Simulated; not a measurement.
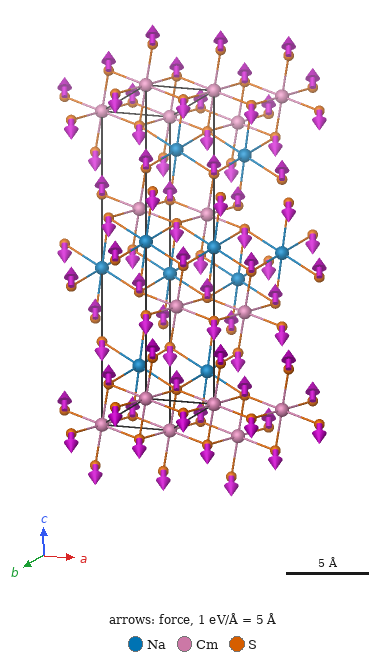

Starting geometry of solid NaCmS$_{2}$ (built on the NaFeO2 type) (coarse preliminary run) with the computed forces as purple arrows. A ball-and-stick model of the conventional cell (3 times the calculation's cell), repeated 2 × 1 × 1 with one cell outlined, seen from a free direction. Lengths and directions refer to the drawn axes.

Case: volume 28.329 Å^3/atom.

The calculation used DFT PBE+U, scalar-relativistic, plane waves, PAW. (plane-wave cutoff 420 eV; k-point mesh 6 × 6 × 6; occupations gaussian; smearing width 0.05 eV; U Cm 2.0 eV; collinear spin; cell relaxed at fixed volume; force threshold 0.04 eV/Å; at most 40 steps)

What follows when this structure is relaxed?

Answer. It isn't relaxed: the largest force vector, on S atoms, is 0.28 eV/Å. The atoms end up moving mostly along the starting forces (cosine between the two patterns 1.00). The largest moves relative to the cell, 0.048 Å, are those of S atoms. Na and Cm stay in place. The drawn cell changes at constant volume: a = b 4.220 → 4.242 Å (+0.5 %), c 22.044 → 21.814 Å (−1.0 %). Near-neighbour distances that change, for instance: Na–S 3.265 → 3.228 Å, Cm–S 2.861 → 2.890 Å. The space group stays R-3m (No. 166). Over 2 accepted moves (3 points after the start) the energy falls by 15.1 meV per cell of the calculation. Largest force component: 0.28 eV/Å at the start, 0.00077 eV/Å at the end. Pressure: −3.70 GPa at the start and −4.56 GPa at the end. The SCF was repeated once at an unchanged geometry on a basis and grid sized afresh for the cell, which shifted the energy by less than 0.05 meV per cell of the calculation at most. The run may lie on a higher electronic state than the lowest, so the end point isn't shown to be the ground-state structure.

Timing: the PBE+U fixed-volume relaxation behind this (4 atoms in its input) took 65 s of wall time on 2 threads of Arm Neoverse N1, with a peak memory of 0.59 GiB. Launch command: `dft run input.yaml --threads 2 --pin off --max-ram 3072MiB --backend cpu --events-out ev --progress --plain --runs-dir out`. The host was shared with other jobs. The program was a development build.
